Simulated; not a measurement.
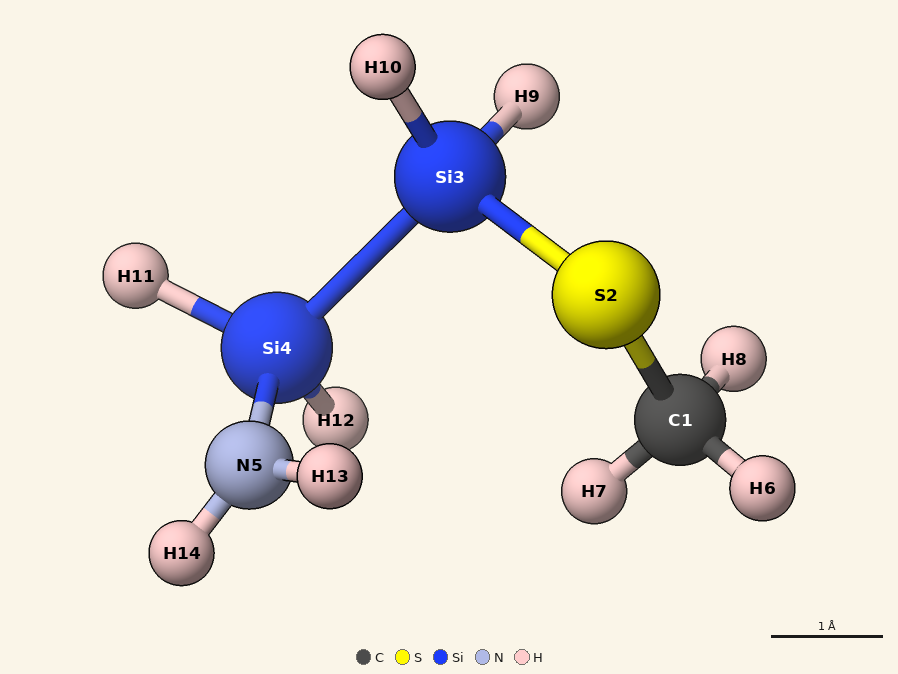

The computed structure is the end point of a PBE0-D4/def2-TZVP optimisation. No frequency run is at hand to confirm it as a minimum.

What are the angles S2–C1–H6, S2–C1–H7, S2–C1–H8, S2–Si3–Si4, S2–Si3–H9, Si3–Si4–N5, Si3–Si4–H11, Si4–Si3–H10, Si4–N5–H13, Si4–N5–H14, N5–Si4–H11, N5–Si4–H12?

| angle | degrees |
| --- | --- |
| S2–C1–H6 | 106.8 |
| S2–C1–H7 | 111.4 |
| S2–C1–H8 | 111.0 |
| S2–Si3–Si4 | 107.7 |
| S2–Si3–H9 | 110.6 |
| Si3–Si4–N5 | 103.9 |
| Si3–Si4–H11 | 112.1 |
| Si4–Si3–H10 | 112.3 |
| Si4–N5–H13 | 119.1 |
| Si4–N5–H14 | 123.4 |
| N5–Si4–H11 | 110.8 |
| N5–Si4–H12 | 115.0 |

Time and hardware: the PBE0-D4/def2-TZVP relaxation behind this took 92 s of wall time on one NVIDIA H100 GPU, with 2 threads of AMD EPYC 7R13. Shared host and GPU; development build.
